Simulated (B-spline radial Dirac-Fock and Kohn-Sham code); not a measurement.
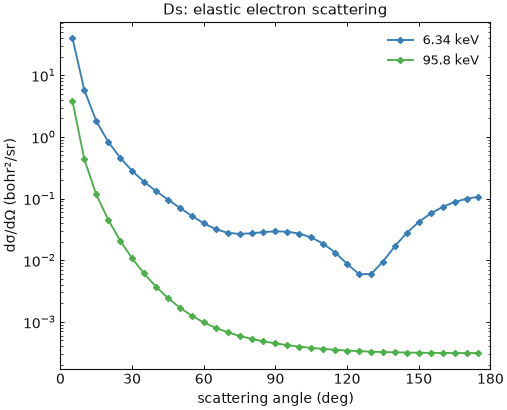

Differential cross section for elastic electron scattering against angle at 6.34 keV and 95.8 keV, computed at the marked angles. It refers to atomic Ds. Level of theory: Dirac partial waves in the static Dirac–Fock field with Furness–McCarthy exchange, no polarisation or absorption; calculated with a B-spline radial atomic code.

**Where are the minima at 6.34 keV?**

Near 75° (0.027 bohr²/sr) and 125° (0.0059 bohr²/sr), to the spacing of the grid.

**What does this calculation give for the integrated and first transport cross sections at 6.34 keV, and for the share scattered backwards?**

4.92 and 0.435 bohr²; 3.3 % goes into the backward hemisphere.

**By what factor does the cross section at 6.34 keV drop from 5° to 175°?**

From 40.7 to 0.11 bohr²/sr, a factor of 380.
